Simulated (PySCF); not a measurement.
# C7H8NP: NMR shielding calculation

- system: C7H8NP, SMILES C#CCn1cpc(C)c1
- method: GIAO PBE0/pcSseg-1 NMR shielding, non-relativistic, gas phase (PySCF 2.14.0)

The geometry comes from this level: GFN2-xTB, MD frame at 1000 fs, 600 K. It belongs to a series of runs on one base structure; here: MD frame at 1000 fs, 600 K. Figures and captions count atoms from 1; the log counts them from 0 in places.

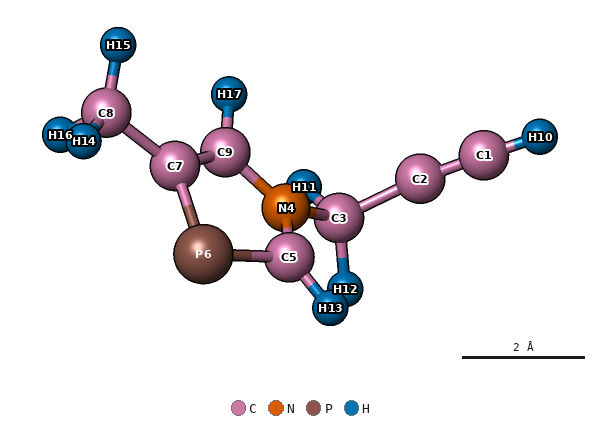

Figure 1. The input geometry (ball-and-stick view, seen at a tilt; atoms are numbered from 1 in the order of the input).

### Input file
```
{"job": {"kind": "nmr", "xc": "PBE0", "basis": "pcSseg-1", "pop": false}, "charge": 0, "multiplicity": 1}
C     -4.715200     1.254300     1.501700
C     -3.764000     0.858100     2.025700
C     -2.484000     0.199100     2.406800
N     -1.360400     0.364600     1.417000
C     -1.183800    -0.446300     0.352300
P      0.426200    -0.401900    -0.339600
C      0.699700     1.041700     0.629400
C      1.947100     1.912600     0.273600
C     -0.344000     1.271700     1.483100
H     -5.582500     1.568300     1.182400
H     -2.097900     0.696900     3.344400
H     -2.629900    -0.971400     2.539500
H     -1.821600    -1.273400     0.086100
H      2.538900     1.443400    -0.650300
H      1.773400     3.027300     0.205900
H      2.551700     1.538700     1.020600
H     -0.529200     2.221400     2.051700
```

The first line tells a small driver script what to run in PySCF; the rest is the geometry in Å.

Command:
```bash
OMP_NUM_THREADS=1 python <driver script> task.json out
```

### Log
```
coarse grid: 15248 points
cycle   1  E = -666.8091119888  dE =  1.428e+00  |g| = 5.419e-01  |ddm| = 4.071e+00
cycle   2  E = -666.7192181496  dE =  8.989e-02  |g| = 8.122e-01  |ddm| = 1.462e+00
cycle   3  E = -666.8751629635  dE = -1.559e-01  |g| = 2.058e-01  |ddm| = 9.095e-01
cycle   4  E = -666.8853364001  dE = -1.017e-02  |g| = 5.458e-02  |ddm| = 2.505e-01
cycle   5  E = -666.8860009065  dE = -6.645e-04  |g| = 2.310e-02  |ddm| = 8.129e-02
cycle   6  E = -666.8861364834  dE = -1.356e-04  |g| = 4.527e-03  |ddm| = 2.648e-02
cycle   7  E = -666.8861406437  dE = -4.160e-06  |g| = 1.676e-03  |ddm| = 5.236e-03
final grid: 144352 points
cycle   8  E = -666.9412890381  dE = -3.021e-05  |g| = 7.879e-03  |ddm| = 3.589e-02
cycle   9  E = -666.9412573413  dE =  3.170e-05  |g| = 1.310e-02  |ddm| = 2.456e-02
cycle  10  E = -666.9413055381  dE = -4.820e-05  |g| = 2.152e-03  |ddm| = 1.767e-02
cycle  11  E = -666.9413066392  dE = -1.101e-06  |g| = 5.445e-04  |ddm| = 2.287e-03
cycle  12  E = -666.9413067099  dE = -7.070e-08  |g| = 1.727e-04  |ddm| = 7.157e-04
cycle  13  E = -666.9413067166  dE = -6.729e-09  |g| = 5.642e-05  |ddm| = 1.853e-04
cycle  14  E = -666.9413067174  dE = -7.931e-10  |g| = 1.925e-05  |ddm| = 7.501e-05
```

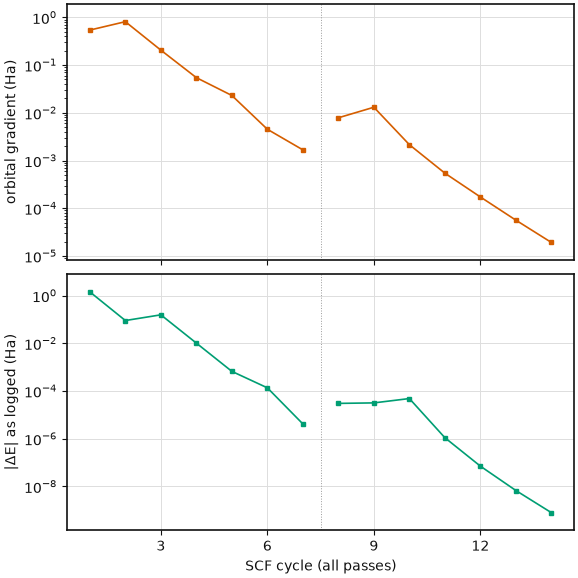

Figure 2. Convergence of the self-consistent field: orbital gradient and size of the energy change against the SCF cycle. The dotted line marks the change from a coarse to the final integration grid. The first 7 cycles use a coarse grid, the final grid takes over at cycle 8, and the field converges after 14 cycles in all.

```
converged SCF energy = -666.9413067174

GIAO shielding tensors (ppm)
atom      isotropic    diamagn.    paramagn.     s11        s22        s33       span
  0 C      106.298     246.935    -140.637     35.534     40.159    243.200    207.666
  1 C      104.144     268.727    -164.582      3.980     13.729    294.724    290.744
  2 C      131.064     240.883    -109.820    112.353    117.654    163.184     50.832
  3 N       64.428     340.027    -275.599    -17.906     50.499    160.692    178.598
  4 C       12.993     265.421    -252.428   -132.511     45.976    125.513    258.025
  5 P      152.444     972.074    -819.630    -45.929     69.131    434.128    480.057
  6 C       30.750     272.448    -241.698    -81.860     18.400    155.710    237.570
  7 C      160.019     244.970     -84.952    131.622    160.671    187.764     56.142
  8 C       56.896     253.879    -196.983    -16.780     68.450    119.020    135.800
  9 H       32.449      33.586      -1.137     27.171     27.415     42.761     15.590
 10 H       26.244      24.904       1.340     21.119     27.206     30.407      9.288
 11 H       24.869      25.020      -0.151     19.943     25.206     29.459      9.516
 12 H       23.176      36.072     -12.895     19.616     22.170     27.743      8.126
 13 H       26.808      27.793      -0.985     21.789     27.057     31.580      9.791
 14 H       27.958      27.183       0.774     22.848     26.730     34.295     11.447
 15 H       28.836      29.417      -0.581     24.143     27.838     34.528     10.385
 16 H       23.899      32.147      -8.248     19.425     25.128     27.145      7.720
```

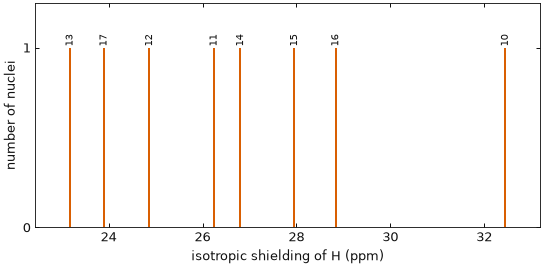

Figure 3. Isotropic shieldings of the hydrogen nuclei in this fixed geometry, labelled by atom number; shielding grows to the right, so chemical shift grows to the left. The least shielded is H13 (23.2 ppm), the most shielded H10 (32.4 ppm).

### Key numbers

- outcome: converged
- total energy: −666.941307 hartree
- HOMO: −6.11 eV
- LUMO: −0.43 eV
- dipole moment: 3.08 D
- isotropic shielding, C: 13.0 to 160.0 ppm
- isotropic shielding, N: 64.4 ppm
- isotropic shielding, P: 152.4 ppm
- isotropic shielding, H: 23.2 to 32.4 ppm
- hardware: 1 CPU thread, shared host
- wall time: 76 s
- peak memory: 0.9 GiB

Hardware used: one thread of Intel Xeon at 2.5 GHz. The machine was shared with other jobs.
